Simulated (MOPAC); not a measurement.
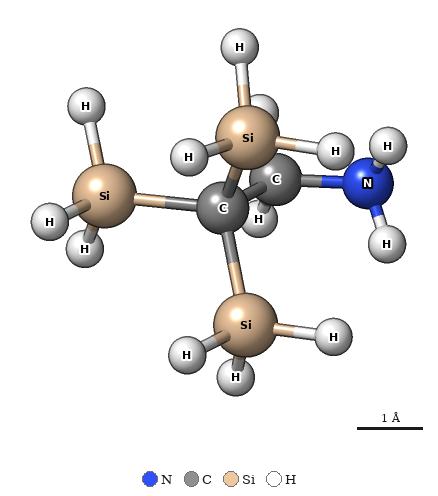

Fig. 1: The structure as given in the input (ball-and-stick view, seen at a tilt). Bond lengths as drawn: C–C 1.54 Å, C–H 1.10 Å, C–N 1.45 Å, C–Si 1.91 Å, H–N 1.01 Å and H–Si 1.46 to 1.47 Å.

# C$_{2}$H$_{13}$NSi$_{3}$: excited-state calculation (part 1 of 2)

System: C$_{2}$H$_{13}$NSi$_{3}$.
Method: AM1, closed shell (MOPAC 23.2.5).

The geometry comes from this level: GFN2-xTB.

**Output**
```
MOPAC v23.2.5
AM1 CALCULATION RESULTS

 *  AM1        - The AM1 Hamiltonian to be used
 *  CIS        - C.I. USES 1 ELECTRON EXCITATIONS ONLY
 *  C.I.=(N,M) - 5 DOUBLY FILLED LEVELS USED IN A C.I. INVOLVING 10 M.O.'S
 *  1SCF       - DO 1 SCF AND THEN STOP
 *  THREADS=1  - MULTI-THREADING NOT USED
 *  AUX        - OUTPUT AUXILIARY INFORMATION
 *  MECI       - M.E.C.I. WORKING TO BE PRINTED
AM1 C.I.=(10,5) CIS 1SCF MECI THREADS=1 AUX(PRECISION=6)

  ATOM    CHEMICAL      BOND LENGTH      BOND ANGLE     TWIST ANGLE
 NUMBER    SYMBOL       (ANGSTROMS)      (DEGREES)       (DEGREES)
   (I)                     NA:I           NB:NA:I       NC:NB:NA:I       NA    NB    NC
     1       N          0.00000000       0.0000000       0.0000000        0     0     0
     2       C          1.44777100  *    0.0000000       0.0000000        1     0     0
     3       C          1.54476700  *  116.9408200  *    0.0000000        2     1     0
     4      Si          1.90916100  *  110.3731800  *   60.8697400  *     3     2     1
     5      Si          1.90910700  *  110.3685900  *  -60.9768800  *     3     2     1
     6      Si          1.91019700  *  107.4481200  *  179.9502000  *     3     2     1
     7       H          1.01391600  *  110.4786600  *   59.6683500  *     1     2     3
     8       H          1.01395900  *  107.9302900  *  120.8806100  *     1     7     2
     9       H          1.09593100  *  106.5831300  * -177.4823600  *     2     1     7
    10       H          1.09595800  *  107.2371200  * -113.8462400  *     2     9     1
    11       H          1.47028200  *  111.6131600  *  -68.0723000  *     4     3     2
    12       H          1.46180200  *  107.6466100  *  166.2863500  *     4    11     8
    13       H          1.46640100  *  110.1369300  * -117.2650900  *     4    12    11
    14       H          1.47033500  *  111.6092300  *   67.8849000  *     5     3     2
    15       H          1.46642300  *  107.7991300  *   75.1746100  *     5    14     7
    16       H          1.46178200  *  110.1271100  * -117.1680400  *     5    15    14
    17       H          1.46625900  *  109.7185900  *  -59.3620100  *     6     3     2
    18       H          1.46283800  *  109.2207600  *  121.4589900  *     6    17     3
    19       H          1.46618100  *  109.2024400  * -118.2449200  *     6    18    17

          CARTESIAN COORDINATES

    NO.       ATOM           X           Y           Z

     1         N          0.0000      0.0000      0.0000
     2         C          1.4478      0.0000      0.0000
     3         C          2.1477      1.3771      0.0000
     4        Si          1.6721      2.3644      1.5634
     5        Si          1.6746      2.3629     -1.5650
     6        Si          4.0317      1.0621      0.0016
     7         H         -0.3547      0.4797     -0.8198
     8         H         -0.3546      0.4795      0.8200
     9         H          1.7606     -0.5697      0.8824
    10         H          1.7607     -0.5699     -0.8823
    11         H          0.2559      2.7588      1.5448
    12         H          2.4711      3.5854      1.6507
    13         H          1.8899      1.5325      2.7511
    14         H          0.2572      2.7535     -1.5511
    15         H          1.8990      1.5319     -2.7522
    16         H          2.4704      3.5862     -1.6496
    17         H          4.4027      0.2872      1.1898
    18         H          4.7665      2.3270      0.0028
    19         H          4.4048      0.2888     -1.1869

           Empirical Formula: C2 H13 N Si3  =    19 atoms

      MOLECULAR POINT GROUP   :   Cs

      RHF CALCULATION, NO. OF DOUBLY OCCUPIED LEVELS = 19

 -------------------------------------------------------------------------------
 AM1 C.I.=(10,5) CIS 1SCF MECI THREADS=1 AUX(PRECISION=6)

     1SCF WAS SPECIFIED, SO BFGS WAS NOT USED
     SCF FIELD WAS ACHIEVED

                              AM1 CALCULATION

          FINAL HEAT OF FORMATION =          2.96083 KCAL/MOL =      12.38811 KJ/MOL

          COSMO AREA              =        184.53 SQUARE ANGSTROMS
          COSMO VOLUME            =        207.70 CUBIC ANGSTROMS

          IONIZATION POTENTIAL    =         10.047904 EV          STATE:   1 SINGLET A'
          HOMO LUMO ENERGIES (EV) =        -10.048  0.588
          NO. OF FILLED LEVELS    =         19
          MOLECULAR WEIGHT        =        135.3879         POINT GROUP:  Cs

          MOLECULAR DIMENSIONS (Angstroms)

            Atom       Atom       Distance
            H    17    H    14     5.54799
            H    10    H    12     4.91764
            H     8    H    16     4.51798

          SCF CALCULATIONS        =          1

          WALL-CLOCK TIME         =      0.078 SECONDS
          COMPUTATION TIME        =      0.082 SECONDS

  ATOM    CHEMICAL      BOND LENGTH      BOND ANGLE     TWIST ANGLE
 NUMBER    SYMBOL       (ANGSTROMS)      (DEGREES)       (DEGREES)
   (I)                     NA:I           NB:NA:I       NC:NB:NA:I       NA    NB    NC
     1       N          0.00000000       0.0000000       0.0000000        0     0     0
     2       C          1.44777100  *    0.0000000       0.0000000        1     0     0
     3       C          1.54476700  *  116.9408200  *    0.0000000        2     1     0
     4      Si          1.90916100  *  110.3731800  *   60.8697400  *     3     2     1
     5      Si          1.90910700  *  110.3685900  *  -60.9768800  *     3     2     1
     6      Si          1.91019700  *  107.4481200  *  179.9502000  *     3     2     1
     7       H          1.01391600  *  110.4786600  *   59.6683500  *     1     2     3
     8       H          1.01395900  *  107.9302900  *  120.8806100  *     1     7     2
     9       H          1.09593100  *  106.5831300  * -177.4823600  *     2     1     7
    10       H          1.09595800  *  107.2371200  * -113.8462400  *     2     9     1
    11       H          1.47028200  *  111.6131600  *  -68.0723000  *     4     3     2
    12       H          1.46180200  *  107.6466100  *  166.2863500  *     4    11     8
    13       H          1.46640100  *  110.1369300  * -117.2650900  *     4    12    11
    14       H          1.47033500  *  111.6092300  *   67.8849000  *     5     3     2
    15       H          1.46642300  *  107.7991300  *   75.1746100  *     5    14     7
    16       H          1.46178200  *  110.1271100  * -117.1680400  *     5    15    14
    17       H          1.46625900  *  109.7185900  *  -59.3620100  *     6     3     2
    18       H          1.46283800  *  109.2207600  *  121.4589900  *     6    17     3
    19       H          1.46618100  *  109.2024400  * -118.2449200  *     6    18    17

                             CARTESIAN COORDINATES

   1    N        0.000000000     0.000000000     0.000000000
   2    C        1.447771000     0.000000000     0.000000000
   3    C        2.147658507     1.377121114     0.000000000
   4   Si        1.672102477     2.364364322     1.563359535
   5   Si        1.674635362     2.362895130    -1.564988253
   6   Si        4.031697844     1.062088025     0.001583901
   7    H       -0.354727121     0.479673007    -0.819822012
   8    H       -0.354637306     0.479461239     0.820037899
   9    H        1.760556491    -0.569741209     0.882397273
  10    H        1.760658269    -0.569946990    -0.882261822
  11    H        0.255851919     2.758849621     1.544788938
  12    H        2.471100078     3.585361009     1.650738072
  13    H        1.889888420     1.532454406     2.751141951
  14    H        0.257200965     2.753498805    -1.551077411
  15    H        1.898970456     1.531891677    -2.752213354
  16    H        2.470375986     3.586188857    -1.649580989
  17    H        4.402712657     0.287191291     1.189775180
  18    H        4.766493089     2.326987041     0.002784415
  19    H        4.404821035     0.288763853    -1.186875410

           Empirical Formula: C2 H13 N Si3  =    19 atoms

      MOLECULAR POINT GROUP   :   Cs

                  EIGENVALUES
 -36.50473 -29.03186 -22.72274 -17.74480 -16.36709 -15.95174 -15.86390 -15.08767
 -14.20943 -13.84347 -12.97355 -12.36834 -12.27024 -12.03631 -12.01554 -11.78682
 -11.03388 -10.84283 -10.04790   0.58809   0.58913   1.35956   1.40742   1.45524
   1.53156   1.61374   1.63444   1.78568   2.09389   2.09814   2.16995   3.72645
   3.87267   4.19211   4.73966   5.96222   5.99721

              NET ATOMIC CHARGES AND DIPOLE CONTRIBUTIONS

  ATOM NO.   TYPE          CHARGE      No. of ELECS.   s-Pop       p-Pop
    1          N          -0.328552        5.3286     1.60563     3.72292
    2          C          -0.054407        4.0544     1.21072     2.84369
    3          C          -0.804979        4.8050     1.34183     3.46315
    4         Si           0.709574        3.2904     0.85277     2.43765
    5         Si           0.709608        3.2904     0.85277     2.43762
    6         Si           0.724748        3.2753     0.85103     2.42423
    7          H           0.139453        0.8605     0.86055
    8          H           0.139420        0.8606     0.86058
    9          H           0.096269        0.9037     0.90373
   10          H           0.096280        0.9037     0.90372
   11          H          -0.162698        1.1627     1.16270
   12          H          -0.158662        1.1587     1.15866
   13          H          -0.154267        1.1543     1.15427
   14          H          -0.162705        1.1627     1.16270
   15          H          -0.154235        1.1542     1.15423
   16          H          -0.158710        1.1587     1.15871
   17          H          -0.157620        1.1576     1.15762
   18          H          -0.160874        1.1609     1.16087
   19          H          -0.157642        1.1576     1.15764
 DIPOLE           X         Y         Z       TOTAL
 POINT-CHG.     0.586     0.321     0.000     0.669
 HYBRID        -0.128     0.712     0.000     0.723
 SUM            0.458     1.033     0.000     1.130

          ATOMIC ORBITAL ELECTRON POPULATIONS

     Atom    s        px        py        pz
    1  N   1.60563   1.06443   1.58229   1.07620
    2  C   1.21072   0.88173   0.92134   1.04061
    3  C   1.34183   1.17432   1.11466   1.17417
    4 Si   0.85277   0.83257   0.81298   0.79210
    5 Si   0.85277   0.83259   0.81303   0.79200
    6 Si   0.85103   0.75119   0.83207   0.84097
    7  H   0.86055
    8  H   0.86058
    9  H   0.90373
   10  H   0.90372
   11  H   1.16270
   12  H   1.15866
   13  H   1.15427
   14  H   1.16270
   15  H   1.15423
   16  H   1.15871
   17  H   1.15762
   18  H   1.16087
   19  H   1.15764

          MULTI-ELECTRON CONFIGURATION INTERACTION CALCULATION

          COMPONENT OF SPIN  =  0.0

           NO OF CONFIGURATIONS CONSIDERED = 51

 CONFIGURATIONS CONSIDERED IN C.I.
 M.O. NUMBER :        15  16  17  18  19  20  21  22  23  24
          ENERGY

              1        1   1   1   1   1   0   0   0   0   0
         -0.0000       1   1   1   1   1   0   0   0   0   0

              2        1   1   1   1   1   0   0   0   0   0
          5.8698       1   1   1   1   0   1   0   0   0   0

              3        1   1   1   1   1   0   0   0   0   0
          5.9947       1   1   1   1   0   0   1   0   0   0

              4        1   1   1   1   1   0   0   0   0   0
          7.3105       1   1   1   1   0   0   0   1   0   0

              5        1   1   1   1   1   0   0   0   0   0
          7.5221       1   1   1   1   0   0   0   0   1   0

              6        1   1   1   1   1   0   0   0   0   0
          7.3039       1   1   1   1   0   0   0   0   0   1

              7        1   1   1   1   1   0   0   0   0   0
          5.3216       1   1   1   0   1   1   0   0   0   0

              8        1   1   1   1   1   0   0   0   0   0
          5.4061       1   1   1   0   1   0   1   0   0   0

              9        1   1   1   1   1   0   0   0   0   0
          7.2961       1   1   1   0   1   0   0   1   0   0

             10        1   1   1   1   1   0   0   0   0   0
          7.2789       1   1   1   0   1   0   0   0   1   0

             11        1   1   1   1   1   0   0   0   0   0
          7.1930       1   1   1   0   1   0   0   0   0   1

             12        1   1   1   1   1   0   0   0   0   0
          5.6170       1   1   0   1   1   1   0   0   0   0

             13        1   1   1   1   1   0   0   0   0   0
          5.5434       1   1   0   1   1   0   1   0   0   0

             14        1   1   1   1   1   0   0   0   0   0
          7.3747       1   1   0   1   1   0   0   1   0   0
```
